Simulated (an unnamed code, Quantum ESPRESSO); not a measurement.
# 2H-MoSSe, 1 layer: the dipole at a withheld member of a series

**Set-up.** Quantum ESPRESSO 7.5, PBE, PseudoDojo fully relativistic norm-conserving. Cell and atoms are relaxed without a field with a D3(BJ) correction and then held. Sawtooth field with dipole correction, 17 Å of vacuum in the starting cell, Fermi-Dirac smearing of 0.002 Ry; bands along a path at each field. Spin-orbit coupling with fully relativistic files. The series steps the field along the normal.

```
field along the normal  dipole (e Å)
                 0 V/Å       −0.0367
               0.1 V/Å       −0.0100
               0.2 V/Å        0.0165
               0.3 V/Å        0.0430
```

One more run was made and is withheld. What is the dipole at 0.4 V/Å?

By hand: The rows at 0.2 V/Å and 0.3 V/Å give a slope of (0.0430 − (0.0165))/(0.3 − (0.2)) = 0.265, so a straight line gives 0.0695 e Å. A parabola through these and the row at 0.1 V/Å gives 0.0695 e Å.

What the calculation gave: 0.0697 e Å. The line misses by −0.0002 and the parabola by −0.0002 e Å. Both misses are under 5 % of the step from the nearer row.

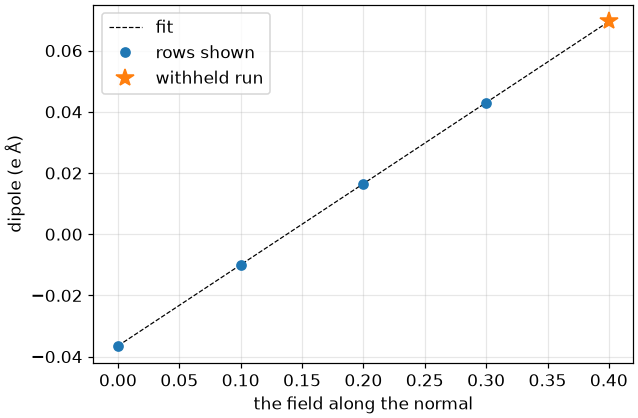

The rows shown, the fit and the withheld run.

**Limits.** Ions are held; semilocal gaps are too small; in strong fields empty levels can belong to the vacuum; one stacking. Members without a usable value, or on the other side of zero field or charge, are not listed.

Wall times in the study that this comes from, which may hold more runs than are used here (MoSeS, 3 atoms), all on 4 MPI ranks of Arm Neoverse V1, shared host:

| program | run | level | k-mesh | cutoff | runs | wall time |
| --- | --- | --- | --- | --- | --- | --- |
| Quantum ESPRESSO's pw.x | SCF | PBE, spin-orbit | 6×6×1 | 78 Ry | 7 | 2.7 to 3.1 min each |
| Quantum ESPRESSO's pp.x | post-processing | PBE | – | – | 7 | 0.98 to 1.2 s each |
| Quantum ESPRESSO's pw.x | bands at fixed density | PBE, spin-orbit | – | 78 Ry | 7 | 2.6 to 2.9 min each |

Each time is that of one step. Some steps read the files of earlier runs, which need not all be listed here.

[Logs are printed without paths, hosts, clocks, repeated set-up lines and the standing remarks that a program may print on its own settings, such as how far it seeks lower states.]
